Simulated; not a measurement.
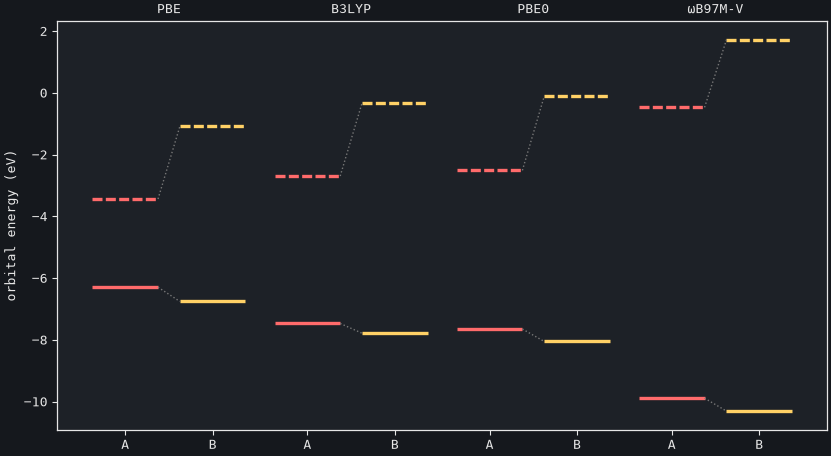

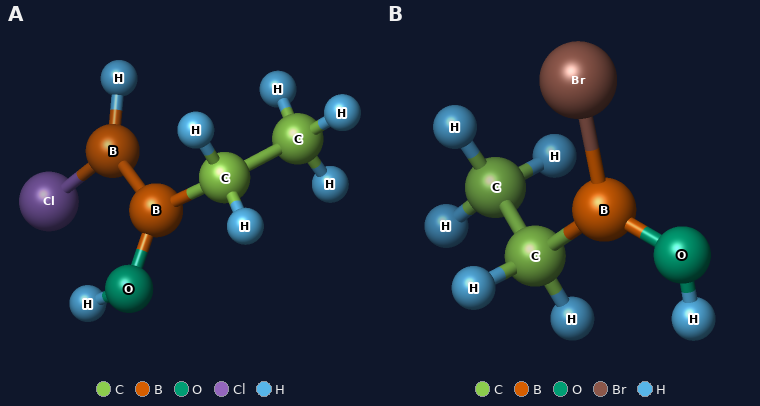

One change: A, C₂H₇B₂ClO (SMILES CCB(O)BCl), becomes B, C₂H₆BBrO (SMILES CCB(O)Br). BHCl (bound through B) on B is replaced by Br. HOMO (solid) and LUMO (dashed) computed in def2-TZVPP at PBE0-D4/def2-TZVP geometries, both minima by their frequencies, gas phase. Empty levels above zero depend strongly on the basis.

What does the change do to HOMO and LUMO?

PBE: the HOMO falls by 0.46 eV, the LUMO rises by 2.35 eV, and the separation goes from 2.86 to 5.67 eV. B3LYP: the HOMO falls by 0.32 eV, the LUMO rises by 2.37 eV, and the separation goes from 4.78 to 7.46 eV. PBE0: the HOMO falls by 0.40 eV, the LUMO rises by 2.40 eV, and the separation goes from 5.14 to 7.95 eV. ωB97M-V: the HOMO falls by 0.42 eV, the LUMO rises by 2.19 eV, and the separation goes from 9.42 to 12.02 eV.

Do the functionals agree on the effect?

They agree on the direction for both levels; the HOMO shift lies between −0.46 and −0.32 eV and the LUMO shift between 2.19 and 2.40 eV, while the separations themselves differ by up to 6.6 eV between functionals.

Caveats: one conformer of each flexible molecule.
